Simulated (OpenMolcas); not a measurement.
## Single-point calculation, with input and output: SiH$_{3}$

- system: SiH$_{3}$, multiplicity 2, SMILES [SiH3]
- method: CASPT2/ANO-RCC-VTZP, DKH2 (OpenMolcas 26.06)

The geometry comes from this level: GFN2-xTB.

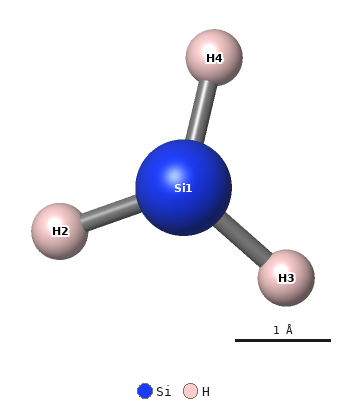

*The input geometry (ball-and-stick view, seen on its broad side; atoms are numbered from 1 in the order of the input).*

Bond lengths as drawn: H–Si 1.45 Å.

### Input
```
>>> EXPORT MOLCAS_PRINT=2

&gateway
  coord=struct.xyz
  basis=ANO-RCC-VTZP
  group=NoSym
  ricd

&seward

&rasscf
  fileorb=$CurrDir/step2.RasOrb
  spin=2
  nactel=9 0 0
  inactive=4
  ras2=8
  orblisting=Nothing
  orbappear=Compact

&caspt2
  imaginary=0.2
```

### File struct.xyz
```
4

Si     0.206560    -0.018900    -0.115090
H      0.587110     0.661780     1.105640
H     -0.194960    -1.401590     0.043390
H     -0.598710     0.758710    -1.033940
```

Machine: 1 thread of AMD EPYC (Zen 3), 192 GiB of memory available, shared host.

Command:
```bash
export MOLCAS_MEM=1860
pymolcas step3.input > step3.log
```

### Output
```
--- Start Module: gateway ---

                                              &GATEWAY

                       available to each process: 1.9 GB of memory, 1 thread

++    Symmetry information:
      ---------------------

                    Character Table for C1

                             E
                    a        1  x, y, xy, Rz, z, xz, Ry, yz, Rx, I
--

++    Basis set information:
      ----------------------

      Basis set label: SI.ANO-RCC...5S4P2D1F.

      Electronic valence basis set:
      ------------------
      Associated Effective Charge  14.000000 au
      Associated Actual Charge     14.000000 au
      Nuclear Model: Point charge

      Shell  nPrim  nBasis  Cartesian Spherical Contaminant
         s      17       5        X
         p      12       4        X
         d       5       2                 X
         f       4       1                 X

      Basis set label: H.ANO-RCC...3S2P1D.

      Electronic valence basis set:
      ------------------
      Associated Effective Charge   1.000000 au
      Associated Actual Charge      1.000000 au
      Nuclear Model: Point charge

      Shell  nPrim  nBasis  Cartesian Spherical Contaminant
         s       8       3        X
         p       4       2        X
         d       3       1                 X
--

++    Molecular structure info:
      -------------------------

                    ************************************************
                    **** Cartesian Coordinates / bohr, angstrom ****
                    ************************************************

     Center  Label                x              y              z                     x              y              z
        1      SI1              0.390342      -0.035716      -0.217489              0.206560      -0.018900      -0.115090
        2      H2               1.109477       1.250583       2.089357              0.587110       0.661780       1.105640
        3      H3              -0.368421      -2.648621       0.081995             -0.194960      -1.401590       0.043390
        4      H4              -1.131398       1.433754      -1.953863             -0.598710       0.758710      -1.033940

                    ***************************************
                    *    InterNuclear Distances / bohr    *
                    ***************************************

               1 SI1           2 H2            3 H3            4 H4
    1 SI1      0.000000
    2 H2       2.737381        0.000000
    3 H3       2.737277        4.627902        0.000000
    4 H4       2.736792        4.626305        4.625218        0.000000

                    *******************************************
                    *    InterNuclear Distances / angstrom    *
                    *******************************************

               1 SI1           2 H2            3 H3            4 H4
    1 SI1      0.000000
    2 H2       1.448560        0.000000
    3 H3       1.448505        2.448980        0.000000
    4 H4       1.448248        2.448135        2.447560        0.000000

                    **************************************
                    *    Valence Bond Angles / degree    *
                    **************************************
                          Atom centers                 Phi
                      2 H2       1 SI1      3 H3       115.41
                      2 H2       1 SI1      4 H4       115.37
                      3 H3       1 SI1      4 H4       115.33
--

            Nuclear Potential Energy             15.99286863 au

--- Stop Module: gateway /rc=_RC_ALL_IS_WELL_ ---
--- Module gateway spent 1 second ---

--- Start Module: seward ---

                                              &SEWARD

                       available to each process: 1.9 GB of memory, 1 thread

               SEWARD will generate:
                  Multipole Moment integrals up to order  2
                  Kinetic Energy integrals
                  Nuclear Attraction integrals (point charge)
                  One-Electron Hamiltonian integrals
                  Velocity integrals
                  Relativistic Douglas-Kroll-Hess integrals:
                    - Parametrization         : EXP
                    - DKH order of Hamiltonian: 2
                    - DKH order of Properties : 0
                         - multipole moment operators
                         - electric potential operators
                         - contact operators
                  Orbital angular momentum around (  0.3396  -0.0311  -0.1892 )
                  Velocity quadrupole around (  0.3396  -0.0311  -0.1892 )
                  Atomic mean-field integrals
                  RI decomposed two-electron repulsion integrals stored Cholesky style
                   - acCD auxiliary basis
                   - CD Threshold:   1.00E-04

                   Integrals are discarded if absolute value <: 1.00E-14
                   Integral cutoff threshold is set to       <: 1.00E-16

            Nuclear Potential Energy             15.99286863 au

      Basis set specifications :
      Symmetry species         a
      Basis functions           76

--- Stop Module: seward /rc=_RC_ALL_IS_WELL_ ---
--- Module seward spent 2 seconds ---

--- Start Module: rasscf ---

                                              &RASSCF

                       available to each process: 1.9 GB of memory, 1 thread

      Header of the ONEINT file:
      --------------------------

      OrdInt status: non-squared

      Cartesian coordinates in angstrom:
      -----------------------------------------------------
      No.  Label        X            Y            Z
      -----------------------------------------------------
       1   SI1        0.20656000  -0.01890000  -0.11509000
       2   H2         0.58711000   0.66178000   1.10564000
       3   H3        -0.19496000  -1.40159000   0.04339000
       4   H4        -0.59871000   0.75871000  -1.03394000
      -----------------------------------------------------
      Nuclear repulsion energy =   15.99286863

++    Wave function specifications:
      -----------------------------

      Number of closed shell electrons           8
      Number of electrons in active shells       9
      Max number of holes in RAS1 space          0
      Max nr of electrons in RAS3 space          0
      Number of inactive orbitals                4
      Number of active orbitals                  8
      Number of secondary orbitals              64
      Spin quantum number                      0.5
      State symmetry                             1
--

++    Orbital specifications:
      -----------------------

      Symmetry species                           1
                                                 a
      Frozen orbitals                            0
      Inactive orbitals                          4
      Active orbitals                            8
      RAS1 orbitals                              0
      RAS2 orbitals                              8
      RAS3 orbitals                              0
      Secondary orbitals                        64
      Deleted orbitals                           0
      Number of basis functions                 76
--

++    CI expansion specifications:
      ----------------------------

      Number of CSFs                          2352
      Number of determinants                  3920
      Number of root(s) required                 1
      Root chosen for geometry opt.              1
      CI root used                               1

      highest root included in the CI            1
      max. size of the explicit Hamiltonian    200
--

++    Optimization specifications:
      ----------------------------

      RASSCF algorithm: LK RI/DF
      Maximum number of macro iterations       200
      Maximum number of SX iterations          100
      Threshold for RASSCF energy            1.000E-08
      Threshold for max MO rotation          1.000E-01
      Threshold for max BLB element          1.000E-04
      Level shift parameter                  5.000E-01
      Make Quasi-Newton update
--

      The MO-coefficients are taken from the file:
      step2.RasOrb
      Title: RASSCF average (pseudo-natural) orbitals

      Total molecular charge    0.00

      ************************************************************************************************************************
      *                                            Wave function control section                                             *
      ************************************************************************************************************************

                                         RASSCF iterations: Energy and convergence statistics
                                         ----------------------------------------------------

          iter iter root      energy       change     param      element    value   shift minimum  type update hh:mm:ss
 Nr of preliminary CI iterations:   4
        1   1    4    1  -291.28303195    0.00E+00  -1.05E-03    8  50 1  9.78E-06   0.33   0.00    SX    NO    0:00:00
        2   1    4    1  -291.28303195   -2.66E-09  -7.51E-04    6  16 1  3.71E-06   0.33   0.00    SX    NO    0:00:00
        3   1    4    1  -291.28303196   -9.29E-10  -5.40E-04    6  16 1  2.01E-06   0.33   0.00    SX    NO    0:00:00
        4   4    4    1  -291.28303200   -4.39E-08*  1.40E-03    8  50 1 -1.22E-05   0.33   0.00    SX    NO    0:00:00
        5   2    4    1  -291.28303200   -2.13E-09   2.21E-02    8  50 1 -4.41E-06   0.33   2.50    QN   YES    0:00:00
      Convergence after  5 iterations
        6   3    4    1  -291.28303203   -2.91E-08*  2.21E-02    8  50 1  7.19E-05   0.33   2.50    QN   YES    0:00:00

      ************************************************************************************************************************
                                                      Wave function printout:
                       occupation of active orbitals, and spin coupling of open shells (u,d: Spin up or down)
      ************************************************************************************************************************

      Note: transformation to natural orbitals
      has been made, which may change the order of the CSFs.

      printout of CI-coefficients larger than  0.05 for root  1
      energy=    -291.283032
      conf/sym  11111111     Coeff  Weight
             1  2222u000   0.98475 0.96973

      Natural orbitals and occupation numbers for root  1
      sym 1:   1.999982   1.985881   1.977956   1.977961   0.999998   0.027779   0.015226   0.015216

      ************************************************************************************************************************
      *                                                    Final results                                                     *
      ************************************************************************************************************************

++    Final optimization conditions:
      ------------------------------

      Average CI energy                            -291.28303203
      RASSCF energy for state  1                   -291.28303203
      Super-CI energy                                -0.00000000
      RASSCF energy change                            0.00000000
      Max change in MO coefficients               1.710E-02
      Max non-diagonal density matrix element     2.215E-02
      Maximum BLB matrix element                  7.187E-05
      (orbital pair   8,  50 in symmetry   1)
      Norm of electronic gradient            1.691E-04
--

      Final state energy(ies):
      ------------------------

::    RASSCF root number  1 Total energy:   -291.28303203
      Von Neumann Entropy (Root   1) =  0.73461

      Mulliken population analysis for root number:  1
      -----------------------------------------------

++    Molecular charges:
      ------------------

      Mulliken charges per centre
      ---------------------------

                SI1     H2      H3      H4
      Total   14.3311  0.8898  0.8897  0.8895

      N-E     -0.3311  0.1102  0.1103  0.1105

      Total electronic charge=   17.000000

      Total            charge=   -0.000000
--

      Expectation values of various properties for root number:  1
      -----------------------------------------------------------

++    Molecular properties:
      ---------------------

      Charge (e):
                      =   -0.0000
      Dipole Moment (debye):
      Origin of the operator (angstrom)=    0.1797   -0.0164   -0.1001
                   X= -3.0912E-01               Y=  2.8238E-02               Z=  1.7344E-01           Total=  3.5557E-01
      Quadrupole Moment (debye*angstrom):
      Origin of the operator (angstrom)=    0.1797   -0.0164   -0.1001
                  XX= -1.6350E+01              XY=  5.4226E-02              XZ=  3.2964E-01              YY= -1.5765E+01
                  YZ= -3.0083E-02              ZZ= -1.5943E+01
      In traceless form (debye*angstrom)
                  XX= -4.9634E-01              XY=  8.1338E-02              XZ=  4.9445E-01              YY=  3.8211E-01
                  YZ= -4.5124E-02              ZZ=  1.1423E-01
--

      Mulliken spin population analysis for root number:  1
      ---------------------------------------------------

++    Molecular charges:
      ------------------

      Mulliken spin population per centre
      ---------------------------

                SI1     H2      H3      H4
      Total    1.0635 -0.0212 -0.0212 -0.0212

      Total electronic spin=    1.000000
--

      LoProp population analysis for root number:  1
      -----------------------------------------------

++    LoProp analysis:
      ----------------

++    Static properties:
      ------------------

      LoProp Charges per center

                   SI1      H2       H3       H4
      Nuclear     14.0000   1.0000   1.0000   1.0000
      Electronic -13.6877  -1.1041  -1.1041  -1.1042

      Total        0.3123  -0.1041  -0.1041  -0.1042
--

      Natural Bond Order analysis for root number:  1

++    Natural Bond Order analysis
      ---------------------------
      Based on LoProp computed density
      -------------------------------------------------------------------------------------
      Atom A       Atom B       Bond Order
      -------------------------------------------------------------------------------------
      NBO located      1.009 non-bonded electrons on atom SI1
      NBO located      1.000 non-bonded electrons on atom SI1
      NBO located      1.000 non-bonded electrons on atom SI1
      NBO located      1.000 non-bonded electrons on atom SI1
      NBO located      1.000 non-bonded electrons on atom SI1
      The remaining    4.575 electrons are to be considered as diffuse
--

--

      Average orbitals are written to the RASORB file
      Natural orbitals for root   1 are written to the RASORB.1 file
      Spin density orbitals for root   1 are written to the SPDORB.1 file

--- Stop Module: rasscf /rc=_RC_ALL_IS_WELL_ ---
--- Module rasscf spent 2 seconds ---

--- Start Module: caspt2 ---

                                              &CASPT2

                       available to each process: 1.9 GB of memory, 1 thread

++    Wave function specifications:
      -----------------------------

      Number of closed shell electrons           4
      Number of electrons in active shells       9
      Max number of holes in RAS1 space          0
      Max number of electrons in RAS3 space      0
      Number of inactive orbitals                2
      Number of active orbitals                  8
      Number of secondary orbitals              64
      Spin quantum number                      0.5
      State symmetry                             1
      Number of CSFs                          2352
      Number of CASSCF root(s) available         1
      CASPT2 state passed to geometry opt.       1
      A file JOBMIX will be created
      This is a CASSCF or RASSCF reference function
--

++    Orbital specifications:
      -----------------------

      Symmetry species                           1
                                                 a
      Frozen orbitals                            2
      Inactive orbitals                          2
      Active orbitals                            8
      Secondary orbitals                        64
      Deleted orbitals                           0
      Number of basis functions                 76
--

++    CASPT2 specifications:
      ----------------------

      Type of calculation                        SS-CASPT2
      Fock operator                              state-specific
      IPEA shift                                 0.25
      Real shift                                 0.00
      Imaginary shift                            0.20
      The input orbitals will be transformed to quasi-canonical
--

--------------------------------------------------------------------------------
 Estimated memory requirements:
  POLY3 :                   517190
  RHS:                      421664
  SIGMA :                   549520
  PRPCTL:                        0
 Available workspace:    232469025

++ CASPT2 computation for group   1

********************************************************************************
 Multi-State initialization phase begins for group   1
--------------------------------------------------------------------------------
********************************************************************************
 Compute H0 matrices for state    1
--------------------------------------------------------------------------------
--------------------------------------------------------------------------------
 H0 matrices have been computed.

********************************************************************************
  CASPT2 EQUATION SOLUTION
--------------------------------------------------------------------------------

  Total nr of CASPT2 parameters:
   Before reduction:      257480
   After  reduction:      257480

 Variance of |WF0>:       0.4421528612

 The contributions to the second order correlation energy in atomic units.
-----------------------------------------------------------------------------------------------------------------------------
  IT.      VJTU        VJTI        ATVX        AIVX        VJAI        BVAT        BJAT        BJAI        TOTAL       RNORM
-----------------------------------------------------------------------------------------------------------------------------
   1    -0.000327   -0.000382   -0.022530   -0.002938   -0.001985   -0.065355   -0.006013   -0.003076   -0.102606    0.012878
   2    -0.000331   -0.000386   -0.023292   -0.002956   -0.001994   -0.065613   -0.006019   -0.003079   -0.103670    0.001700
   3    -0.000331   -0.000386   -0.023286   -0.002957   -0.001996   -0.065614   -0.006019   -0.003080   -0.103670    0.000328
   4    -0.000331   -0.000386   -0.023279   -0.002956   -0.001996   -0.065609   -0.006019   -0.003080   -0.103657    0.000054
   5    -0.000331   -0.000386   -0.023279   -0.002956   -0.001996   -0.065609   -0.006019   -0.003080   -0.103656    0.000009
   6    -0.000331   -0.000386   -0.023279   -0.002956   -0.001996   -0.065610   -0.006019   -0.003080   -0.103657    0.000001
-----------------------------------------------------------------------------------------------------------------------------

  FINAL CASPT2 RESULT:

      Reference energy:        -291.2830320305
      E2 (Non-variational):      -0.1036567139
      Shift correction:          -0.0007108461
      E2 (Variational):          -0.1043675600
      Total energy:            -291.3873995905
      Residual norm:              0.0000002430
      Reference weight:           0.96302

      Contributions to the CASPT2 correlation energy
      Active & Virtual Only:         -0.0888888793
      One Inactive Excited:          -0.0093060316
      Two Inactive Excited:          -0.0054618029

++ Denominators, etc.
--------------------------------------------------------------------------------------------------------------
 Report on small energy denominators, large coefficients, and large energy contributions.
CASE  SYMM ACTIVE-MIX  NON-ACTIVE INDICES          DENOMINATOR     RHS VALUE       COEFFICIENT     CONTRIBUTION
ATVX     1  Mu1.0001  Se1.013                       0.14937325     -0.00008075      0.00014543     -0.00000001
ATVX     1  Mu1.0001  Se1.014                       0.17063933     -0.00000049      0.00000304     -0.00000000
ATVX     1  Mu1.0001  Se1.015                       0.17065516      0.00000002      0.00000026      0.00000000
--

   (Skipping property calculation,
    use PROP keyword to activate)
--

  Total CASPT2 energies:
::    CASPT2 Root  1     Total energy:   -291.38739959

  A NEW JOBIPH FILE NAMED 'JOBMIX' IS PREPARED.
********************************************************************************
--- Stop Module: caspt2 /rc=_RC_ALL_IS_WELL_ ---
--- Module caspt2 spent 2 seconds ---

.##################.
.# Happy landing! #.
.##################.

    Timing: Wall=9.19 User=8.12 System=0.98
```

### Summary

| quantity | value |
| --- | --- |
| outcome | converged |
| total energy | −291.387400 hartree |
| CASSCF energy | −291.283032 hartree |
| basis functions | 76 |
| wall time | 9.6 s |
| peak memory | 0.077 GiB |
